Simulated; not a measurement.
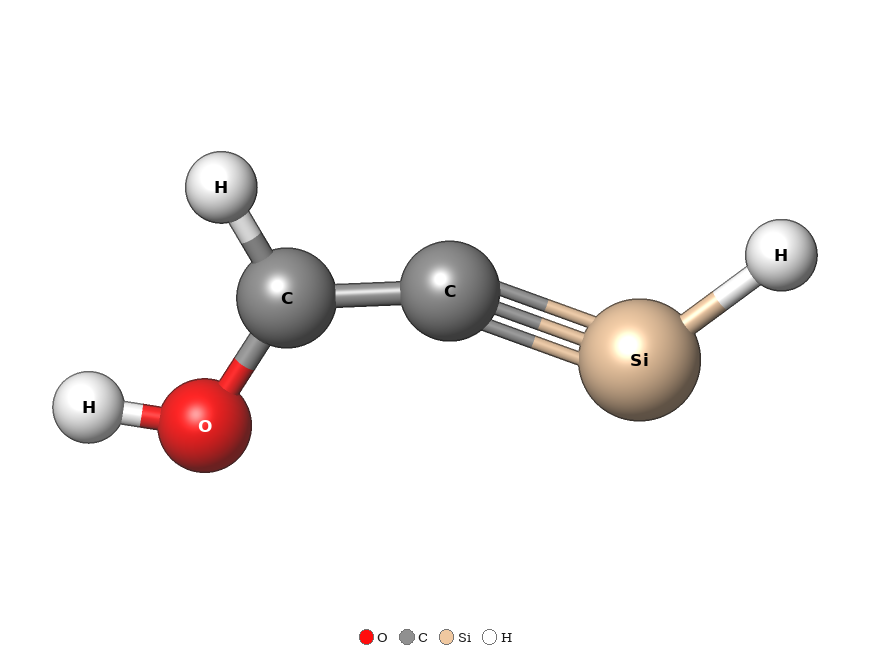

The species has charge +1 and is a spin singlet. The computed structure is the end point of a PBE0-D4/def2-TZVP optimisation. No frequency run is at hand to confirm it as a minimum. Method: RKS PBE0-D4/def2-TZVPP.

Computed properties:

The species is C₂H₃OSi⁺ (`O[CH+]C#[SiH]`).
- HOMO energy (Kohn–Sham orbital): −13.12 eV
- LUMO energy (Kohn–Sham orbital): −8.81 eV
- HOMO–LUMO gap: 4.32 eV
- dispersion correction: −9.1 kJ/mol

Run time: the PBE0-D4/def2-TZVPP run behind this (7 atoms in its input) took 2.5 s on 2 threads of Arm Neoverse V1. The host was shared, and the program was a development build.
